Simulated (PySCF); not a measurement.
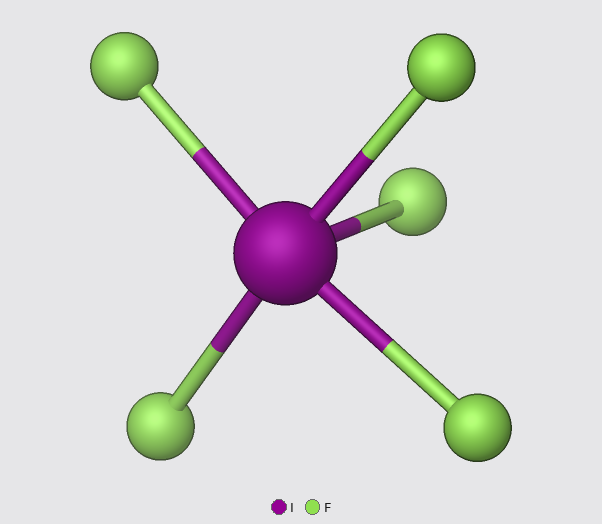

The picture shows a molecular structure as a ball-and-stick model.

The geometry was computed by an optimisation with PBE0/def2-SVP with core potentials.

Describe the molecule.

It has 6 atoms: 1 iodine and 5 fluorine (IF₅). The point group is C4v. Coordination: 1 I square pyramidal.

More results for the same structure follow; atom numbers are the same in all pictures, views and colours differ.

## Geometry

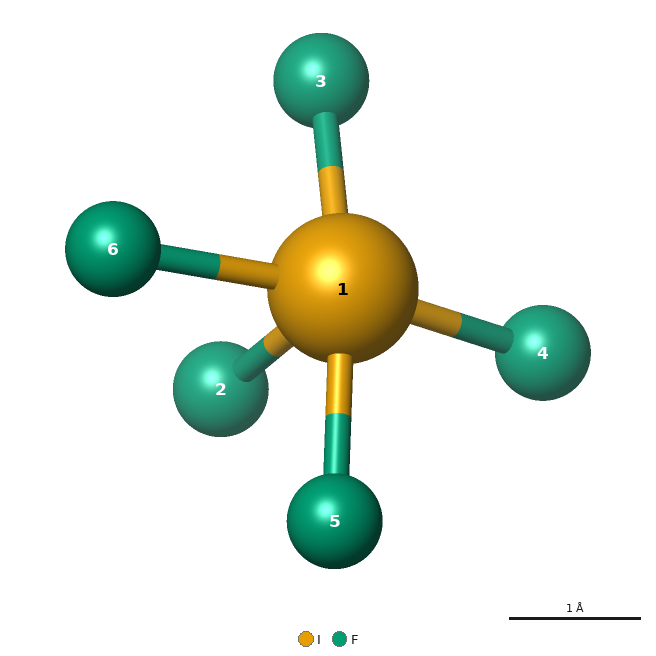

List the bonds and their lengths.

```
 bond  length (Å)
I1–F2       1.878
I1–F3       1.919
I1–F4       1.919
I1–F5       1.919
I1–F6       1.919
```

## Vibrations

Harmonic vibrations computed with RKS-based PBE0, I def2-SVP with ECP28, F def2-SVP; scalar-relativistic core potentials; density fitting (PySCF 2.14.0) at a stationary point of the same level.

List the wavenumbers.

12 modes: 178, 178, 185, 248, 292, 323, 323, 611, 627, 682, 682, 697 cm⁻¹.

## Dipole moment

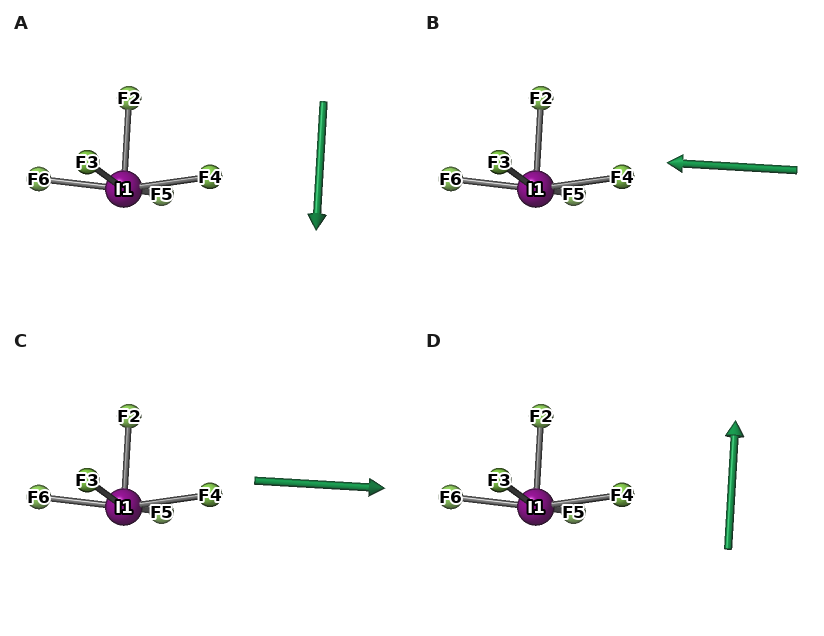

The same molecule four times, each with an arrow. Properties computed with RKS-based PBE0, I def2-SVP with ECP28, F def2-SVP; scalar-relativistic core potentials; density fitting (PySCF 2.14.0).

Which arrow points along the dipole moment, from the negative to the positive end?

A. The dipole moment is 2.81 D; it points from the side of F2 to the side of I1 (the outermost atoms at the two ends).

## Thermal motion

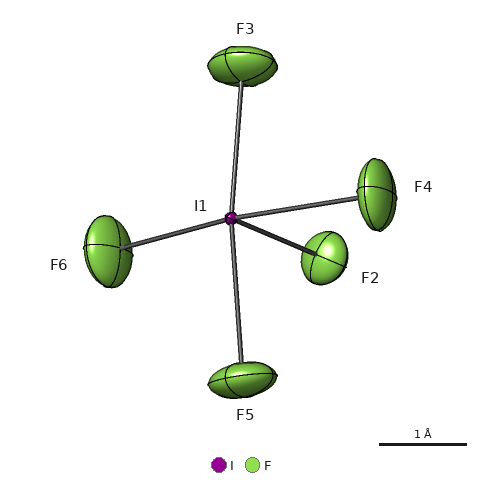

Displacement ellipsoids at the 50 % level, enlarged 3 times, from the internal vibrations of the free molecule (harmonic, no overall translation or rotation; no half-axis is drawn under 0.075 Å). Vibrations computed with RKS-based PBE0, I def2-SVP with ECP28, F def2-SVP; scalar-relativistic core potentials; density fitting (PySCF 2.14.0). Temperature: 400 K.

Which atom has the largest mean-square displacement?

F3, F4, F5, F6, with U_eq = 0.0053 Å².

Give the displacement parameters, one line for each set of equivalent atoms.

| atom | U_eq (Å²) | rms amplitudes (Å) |
| --- | --- | --- |
| I1 | 0.00029 | 0.017, 0.017, 0.017 |
| F2 | 0.0036 | 0.040, 0.068, 0.068 |
| F3, F4, F5, F6 | 0.0053 | 0.043, 0.075, 0.092 |

Cost: the PySCF run behind this (6 atoms in its input) took 30 s on 4 threads (processor not recorded).
